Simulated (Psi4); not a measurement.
# Excited-state calculation, with input and output: BH2F (charge +1) (part 1 of 3)

The run: excited-state calculation of BH2F, charge +1, multiplicity 2. Method and program: EOM-CCSD/6-31+G**, UHF (Psi4 1.11).

The geometry is that of the parent species in another charge or spin state. The geometry comes from this level: PBE0-D4/def2-TZVP.

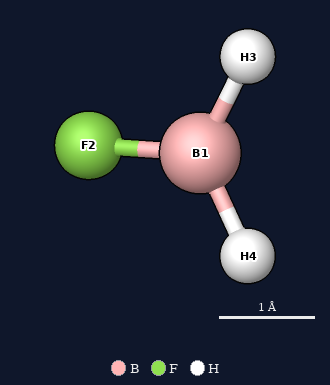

The structure as given in the input (ball-and-stick view, seen at a tilt; atoms are numbered from 1 in the order of the input). Bond lengths as drawn: B–F 1.32 Å and B–H 1.20 Å.

### The input (job.in)
```
memory 1600 mb

molecule molecule1 {
  1 2
  B
  F 1 1.31676
  H 1 1.19744 2 117.81998
  H 1 1.197502 3 124.37076 2 179.9978
  symmetry c1
}

set {
  basis 6-31+G**
  reference uhf
  scf_type pk
  roots_per_irrep [2]
}

properties("eom-ccsd", properties=['oscillator_strength'])
```

Machine: 1 thread of Intel Xeon @ 2.60GHz (Ice Lake), 24 GiB of memory available, shared host.

Launch command:
```bash
psi4 job.in job.out -n 1
```

### Output
```
Psi4 1.11 release

   => Loading Basis Set <=

    Name: 6-31+G**
    Role: ORBITAL
    Keyword: BASIS

         ---------------------------------------------------------
                                   SCF
                              UHF Reference
                        1 Threads,   1525 MiB Core
         ---------------------------------------------------------

  ==> Geometry <==

    Molecular point group: c1
    Full point group: C1

    Geometry (in Angstrom), charge = 1, multiplicity = 2:

       Center              X                  Y                   Z               Mass
    ------------   -----------------  -----------------  -----------------  -----------------
         B            0.000001194428     0.000005015903    -0.746020541628    11.009305360000
         F            0.000001194428     0.000005015903     0.570739458372    18.998403162730
         H            0.000001194428     1.059042846596    -1.304859898475     1.007825032230
         H           -0.000036758183    -1.059192193710    -1.304690667653     1.007825032230

  Running in c1 symmetry.

  Rotational constants: A =      7.45578  B =      1.07051  C =      0.93610 [cm^-1]
  Rotational constants: A = 223518.64470  B =  32093.01852  C =  28063.61773 [MHz]
  Nuclear repulsion =   27.175763590722536

  Charge       = 1
  Multiplicity = 2
  Electrons    = 15
  Nalpha       = 8
  Nbeta        = 7

  ==> Algorithm <==

  SCF Algorithm Type is PK.
  DIIS enabled.
  MOM disabled.
  Fractional occupation disabled.
  Guess Type is SAD.
  Energy threshold   = 1.00e-10
  Density threshold  = 1.00e-10
  Integral threshold = 1.00e-12

  ==> Primary Basis <==

  Basis Set: 6-31+G**
    Blend: 6-31+G**
    Number of shells: 22
    Number of basis functions: 48
    Number of Cartesian functions: 48
    Spherical Harmonics?: false
    Max angular momentum: 2

  ==> Integral Setup <==

  Using in-core PK algorithm.
   Calculation information:
      Number of atoms:                   4
      Number of AO shells:              22
      Number of primitives:             44
      Number of atomic orbitals:        48
      Number of basis functions:        48

      Integral cutoff                 1.00e-12
      Number of threads:                 1

  Performing in-core PK
  Using 1384152 doubles for integral storage.
  We computed 32128 shell quartets total.
  Whereas there are 32131 unique shell quartets.

  ==> DiskJK: Disk-Based J/K Matrices <==

    J tasked:                  Yes
    K tasked:                  Yes
    wK tasked:                  No
    Memory [MiB]:             1144
    Schwarz Cutoff:          1E-12

  Minimum eigenvalue in the overlap matrix is 2.9988158243E-03.
  Reciprocal condition number of the overlap matrix is 4.4723502580E-04.
    Using symmetric orthogonalization.

  ==> Pre-Iterations <==

  SCF Guess: Superposition of Atomic Densities via on-the-fly atomic UHF (no occupation information).

   -------------------------
    Irrep   Nso     Nmo
   -------------------------
     A         48      48
   -------------------------
    Total      48      48
   -------------------------

  ==> Iterations <==

                        Total Energy        Delta E     RMS |[F,P]|

   @UHF iter SAD:  -124.48367064314782   -1.24484e+02   0.00000e+00
   @UHF iter   1:  -124.81806031436653   -3.34390e-01   6.33255e-03 ADIIS/DIIS
   @UHF iter   2:  -124.86049449589166   -4.24342e-02   4.11223e-03 ADIIS/DIIS
   @UHF iter   3:  -124.87371643585291   -1.32219e-02   1.01532e-03 ADIIS/DIIS
   @UHF iter   4:  -124.87527687893957   -1.56044e-03   2.89635e-04 ADIIS/DIIS
   @UHF iter   5:  -124.87553676671014   -2.59888e-04   9.56334e-05 DIIS
   @UHF iter   6:  -124.87557332514780   -3.65584e-05   2.88427e-05 DIIS
   @UHF iter   7:  -124.87557721264842   -3.88750e-06   1.00607e-05 DIIS
   @UHF iter   8:  -124.87557775281202   -5.40164e-07   4.86318e-06 DIIS
   @UHF iter   9:  -124.87557794832705   -1.95515e-07   2.64973e-06 DIIS
   @UHF iter  10:  -124.87557801743550   -6.91085e-08   1.53880e-06 DIIS
   @UHF iter  11:  -124.87557804453235   -2.70968e-08   3.49363e-07 DIIS
   @UHF iter  12:  -124.87557804528987   -7.57524e-10   5.87670e-08 DIIS
   @UHF iter  13:  -124.87557804529949   -9.62075e-12   1.61265e-08 DIIS
   @UHF iter  14:  -124.87557804530054   -1.05160e-12   2.87816e-09 DIIS
   @UHF iter  15:  -124.87557804530053    1.42109e-14   9.88009e-10 DIIS
   @UHF iter  16:  -124.87557804530059   -5.68434e-14   4.13037e-10 DIIS
   @UHF iter  17:  -124.87557804530050    8.52651e-14   2.21153e-10 DIIS
   @UHF iter  18:  -124.87557804530051   -1.42109e-14   1.43152e-10 DIIS
   @UHF iter  19:  -124.87557804530044    7.10543e-14   4.70654e-11 DIIS
  Energy and wave function converged.

  ==> Post-Iterations <==

   @Spin Contamination Metric:   2.944926944E-02
   @S^2 Expected:                7.500000000E-01
   @S^2 Observed:                7.794492694E-01
   @S   Expected:                5.000000000E-01
   @S   Observed:                5.000000000E-01

    Orbital Energies [Eh]
    ---------------------

    Alpha Occupied:

       1A    -26.671441     2A     -8.055076     3A     -1.959453
       4A     -1.144017     5A     -1.068210     6A     -1.022047
       7A     -0.998640     8A     -0.911994

    Alpha Virtual:

       9A     -0.204907    10A     -0.111261    11A     -0.096591
      12A     -0.084049    13A     -0.055277    14A     -0.010645
      15A      0.073607    16A      0.088359    17A      0.155509
      18A      0.158525    19A      0.173414    20A      0.221283
      21A      0.393855    22A      0.404167    23A      0.440744
      24A      0.726744    25A      0.759795    26A      0.794886
      27A      0.976325    28A      1.145643    29A      1.411474
      30A      1.475790    31A      1.485561    32A      1.545521
      33A      1.574286    34A      1.755400    35A      1.805918
      36A      1.821653    37A      1.888795    38A      1.893198
      39A      2.093853    40A      2.321837    41A      2.357809
      42A      2.461585    43A      2.610132    44A      3.020889
      45A      3.210356    46A      3.288060    47A      3.542263
      48A      5.071833

    Beta Occupied:

       1A    -26.658702     2A     -8.054760     3A     -1.926104
       4A     -1.098718     5A     -0.984925     6A     -0.938349
       7A     -0.909545

    Beta Virtual:

       8A     -0.422036     9A     -0.203984    10A     -0.109734
      11A     -0.094319    12A     -0.075788    13A     -0.055380
      14A      0.032138    15A      0.083612    16A      0.133484
      17A      0.156300    18A      0.160300    19A      0.188438
      20A      0.225701    21A      0.404577    22A      0.430090
      23A      0.442399    24A      0.750305    25A      0.822954
      26A      0.865839    27A      1.024321    28A      1.146155
      29A      1.446171    30A      1.486556    31A      1.531802
      32A      1.579951    33A      1.585205    34A      1.776947
      35A      1.825494    36A      1.826953    37A      1.912233
      38A      1.936343    39A      2.147881    40A      2.363717
      41A      2.366939    42A      2.507587    43A      2.649749
      44A      3.056910    45A      3.251794    46A      3.299551
      47A      3.548067    48A      5.078481

    Final Occupation by Irrep:
              A
    DOCC [     7 ]
    SOCC [     1 ]
    NA   [     8 ]
    NB   [     7 ]

  @UHF Final Energy:  -124.87557804530044

   => Energetics <=

    Nuclear Repulsion Energy =             27.1757635907225357
    One-Electron Energy =                -221.7007034719832177
    Two-Electron Energy =                  69.6493618359602351
    Total Energy =                       -124.8755780453004434

  UHF NO Occupations:
  HONO-2 :    6  A 1.9974458
  HONO-1 :    7  A 1.9879454
  HONO-0 :    8  A 1.0000000
  LUNO+0 :    9  A 0.0120546
  LUNO+1 :   10  A 0.0025542
  LUNO+2 :   11  A 0.0001002
  LUNO+3 :   12  A 0.0000675

Computation Completed

Properties will be evaluated at   0.000000,   0.000000,   0.000000 [a0]

Properties computed using the SCF density matrix

 Multipole Moments:

 ------------------------------------------------------------------------------------
     Multipole            Electronic (a.u.)      Nuclear  (a.u.)        Total (a.u.)
 ------------------------------------------------------------------------------------

 L = 1.  Multiply by 2.5417464519 to convert [e a0] to [Debye]
 Dipole X            :          0.0000324           -0.0000356           -0.0000032
 Dipole Y            :         -0.0001576           -0.0001495           -0.0003071
 Dipole Z            :          0.2381918           -2.2733370           -2.0351452
 Magnitude           :                                                    2.0351452

 ------------------------------------------------------------------------------------

	total time  =          1 seconds =       0.02 minutes
 MINTS: Wrapper to libmints.

   Calculation information:
      Number of threads:                 1
      Number of atoms:                   4
      Number of AO shells:              22
      Number of SO shells:              22
      Number of primitives:             44
      Number of atomic orbitals:        48
      Number of basis functions:        48

      Number of irreps:                  1
      Integral cutoff                 1.00e-12
      Number of functions per irrep: [  48 ]

 OEINTS: Overlap, kinetic, potential, dipole, and quadrupole integrals
         stored in file 35.

      Computing two-electron integrals...done
      Computed 405723 non-zero two-electron integrals.
        Stored in file 33.

	Wfn Parameters:
	--------------------
	Wavefunction         = EOM_CCSD
	Number of irreps     = 1
	Number of MOs        = 48
	Number of active MOs = 48
	AO-Basis             = NONE
	Semicanonical        = false
	Reference            = UHF
	Print Level          = 1

	IRREP	# MOs	# FZDC	# DOCC	# SOCC	# VIRT	# FZVR
	-----	-----	------	------	------	------	------
	 A	   48	    0	    7	    1	    40	    0
	Transforming integrals...
	IWL integrals will be deleted.
	(OO|OO)...
	Presorting SO-basis two-electron integrals.
	Sorting File: SO Ints (nn|nn) nbuckets = 1
	Constructing frozen core operators
	Starting AA/AB first half-transformation.
	Sorting AA/AB half-transformed integrals.
	Starting BB first half-transformation.
	Sorting BB half-transformed integrals.
	First half integral transformation complete.
	Starting AA second half-transformation.
	Starting AB second half-transformation.
	Starting BB second half-transformation.
	Two-electron integral transformation complete.
	(OO|OV)...
	Starting AA second half-transformation.
	Starting AB second half-transformation.
	Starting BB second half-transformation.
	Two-electron integral transformation complete.
	(OO|VV)...
	Starting AA second half-transformation.
	Starting AB second half-transformation.
	Starting BB second half-transformation.
	Two-electron integral transformation complete.
	(OV|OO)...
	Starting AA/AB first half-transformation.
	Sorting AA/AB half-transformed integrals.
	Starting BB first half-transformation.
	Sorting BB half-transformed integrals.
	First half integral transformation complete.
	Starting AA second half-transformation.
	Starting AB second half-transformation.
	Starting BB second half-transformation.
	Two-electron integral transformation complete.
	(OV|OV)...
	Starting AA second half-transformation.
	Starting AB second half-transformation.
	Starting BB second half-transformation.
	Two-electron integral transformation complete.
	(OV|VV)...
	Starting AA second half-transformation.
	Starting AB second half-transformation.
	Starting BB second half-transformation.
	Two-electron integral transformation complete.
	(VV|OO)...
	Starting AA/AB first half-transformation.
	Sorting AA/AB half-transformed integrals.
	Starting BB first half-transformation.
	Sorting BB half-transformed integrals.
	First half integral transformation complete.
	Starting AA second half-transformation.
	Starting AB second half-transformation.
	Starting BB second half-transformation.
	Two-electron integral transformation complete.
	(VV|OV)...
	Starting AA second half-transformation.
	Starting AB second half-transformation.
	Starting BB second half-transformation.
	Two-electron integral transformation complete.
	(VV|VV)...
	Starting AA second half-transformation.
	Starting AB second half-transformation.
	Starting BB second half-transformation.
	Two-electron integral transformation complete.
	Frozen core energy     =      0.00000000000000

	Size of irrep 0 of <AB|CD> integrals:      0.608 (MW) /      4.867 (MB)
	Total:                                     0.608 (MW) /      4.867 (MB)

	Size of irrep 0 of <ab|cd> integrals:      0.672 (MW) /      5.379 (MB)
	Total:                                     0.672 (MW) /      5.379 (MB)

	Size of irrep 0 of <Ab|Cd> integrals:      2.690 (MW) /     21.517 (MB)
	Total:                                     2.690 (MW) /     21.517 (MB)

	Size of irrep 0 of <IA|BC> integrals:      0.512 (MW) /      4.096 (MB)
	Total:                                     0.512 (MW) /      4.096 (MB)

	Size of irrep 0 of <ia|bc> integrals:      0.482 (MW) /      3.860 (MB)
	Total:                                     0.482 (MW) /      3.860 (MB)

	Size of irrep 0 of <Ia|Bc> integrals:      0.538 (MW) /      4.303 (MB)
	Total:                                     0.538 (MW) /      4.303 (MB)

	Size of irrep 0 of <iA|bC> integrals:      0.459 (MW) /      3.674 (MB)
	Total:                                     0.459 (MW) /      3.674 (MB)

	Size of irrep 0 of tIjAb amplitudes:       0.092 (MW) /      0.735 (MB)
	Total:                                     0.092 (MW) /      0.735 (MB)

	Nuclear Rep. energy          =     27.17576359072254
	SCF energy                   =   -124.87557804530044
	One-electron energy          =   -221.70070347208127
	Two-electron (AA) energy     =     15.23381144113487
	Two-electron (BB) energy     =     12.55947469329193
	Two-electron (AB) energy     =     41.85607570163140
	Two-electron energy          =     69.64936183605819
	Reference energy             =   -124.87557804530056

	total time  =          0 seconds =       0.00 minutes
            **************************
            *                        *
            *        CCENERGY        *
            *                        *
            **************************
```

Timing: the Psi4 run behind this (4 atoms in its input) took 15 s of wall time on one thread of Intel Xeon at 2.6 GHz (Ice Lake). The machine was shared with other jobs.
